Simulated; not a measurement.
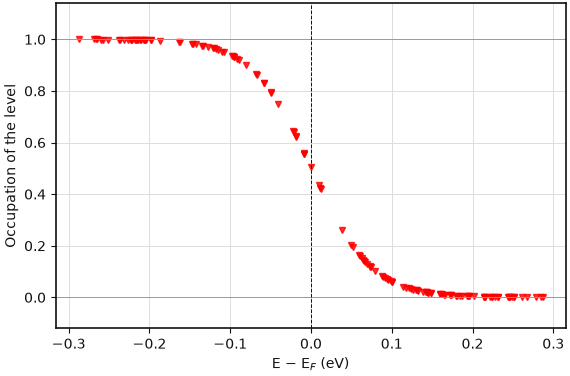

Occupations of the one-electron levels of the k mesh against their energy, from a run on HoPt6 (defect cell), 7 atoms in the cell, with the program.

**Name the smearing function and its width.**

Fermi-Dirac smearing with a width of 0.036 eV. The occupations stay between 0 and 1 and have long exponential tails; the slope at the Fermi level is 1/(4 × width).

Run time: the run behind this took 25 min of wall time on one thread of Intel Xeon Platinum 8259CL (Skylake/Cascade Lake). Shared host; development build.
